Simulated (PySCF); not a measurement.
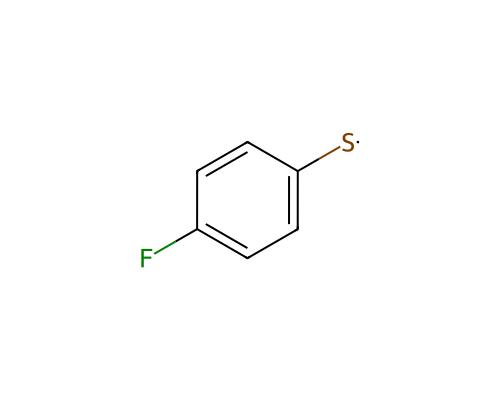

Charge 0, doublet. Computed geometry: GFN2-xTB optimisation. No frequency run is at hand to confirm it as a minimum. Level of theory: UKS B3LYP, pcH-1 on C F H S, non-relativistic (PySCF 2.14.0).

Give the isotropic g value at this level.

2.05277.

Give the ⟨S²⟩ of the determinant at this level.

0.764.

The run warned: orbitally degenerate or nearly so: second-order g, spin-orbit hyperfine and D do not apply.

Cost: the PySCF run behind this (12 atoms in its input) took 52 s of wall time on one thread of Arm Neoverse V2, with a peak memory of 0.9 GiB. The host was shared with other jobs.
